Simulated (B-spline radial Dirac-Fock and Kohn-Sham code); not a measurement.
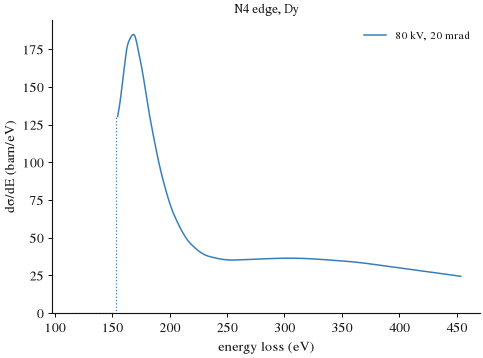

Fig. 1. Energy-differential cross section of an inner-shell edge in electron energy loss, for the beam voltage and collection angle in the key. System: neutral Dy, N4 (4d3/2) edge at 153.6 eV. The calculation used the first Born approximation on oscillator strengths in a Dirac–Hartree–Slater potential with a Latter tail, continuum alone (no white lines or fine structure) (a radial B-spline solver).

The spectrum shows a delayed maximum about 15 eV above the edge: 130 b/eV just above threshold, 180 b/eV at most and 24 b/eV 300 eV higher, for 80 kV, 20 mrad. Integrated over the first 100 eV that is 8800 b.
